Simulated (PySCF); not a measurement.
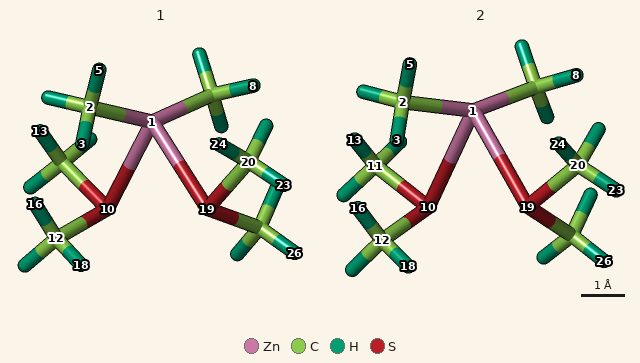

Two geometries of C₆H₁₈S₂Zn, drawn at one scale. One is the start of a relaxation, the other its converged end. A stick model, seen at a tilt.

These are results of PySCF 2.14.0, density-fitted response routines, PBE0-D3(BJ)/def2-SVP geometry optimisation, gas phase, not measurements. 

Which one is relaxed?

Answer. Structure 1 is the relaxed one. The start comes from GFN2-xTB. Its atoms were then displaced at random by about 0.03 Å. After 14 geometry steps the energy has fallen by 97.3 kJ/mol. The largest move after the best rigid fit is that of an H atom, 0.46 Å. By element the largest moves are H 0.46 Å, C 0.28 Å, Zn 0.27 Å, S 0.25 Å. Among the contacts that change: S–Zn 2.986 → 2.689 Å, S–Zn 2.919 → 2.692 Å, C–H 1.014 → 1.100 Å, C–Zn 2.067 → 1.988 Å. Among the angles between lasting bonds that change: H–C–H 100.6° → 110.2°, C–Zn–C 158.2° → 151.8°, S–C–H 104.7° → 110.4°.

The PBE0-D3(BJ)/def2-SVP geometry optimisation behind this (27 atoms in its input) needed 6.2 min of wall time on 2 threads of Intel Xeon Platinum 8375C, with a peak memory of 1.7 GiB. The host was shared, so the time is rough.
